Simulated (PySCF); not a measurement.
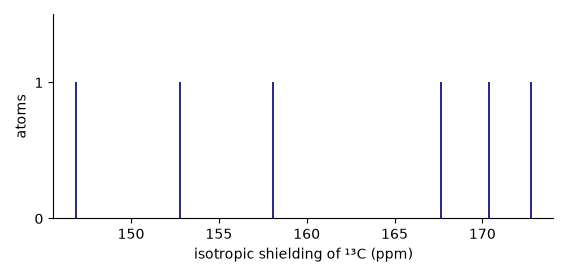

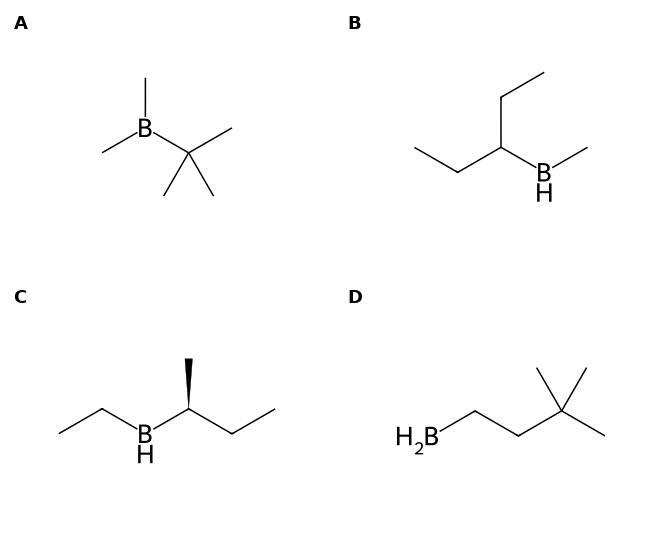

The sticks are computed shieldings of one of the molecules, for one fixed geometry (GFN2-xTB) with near-equal lines merged to their mean. Low shielding means a high chemical shift. Method: GIAO PBE0/pcSseg-1 NMR shielding, non-relativistic, gas phase (PySCF 2.14.0).

Which molecule gives this pattern?

C, `CCB[C@@H](C)CC`. Its 6 C atoms give lines at 146.9, 152.8, 158.1, 167.6, 170.4, 172.8 ppm.

The geometry is semi-empirical. Around B such bond lengths and angles can be off by a tenth of an ångström or more and by several degrees, and values that hang on the shape move with them.

Cost: 4 timed runs behind this (PBE0/pcSseg-1 NMR shielding; inputs of 22 atoms) took 32 to 34 s of wall time each, on one thread of Arm Neoverse V1. The hosts were shared with other jobs.
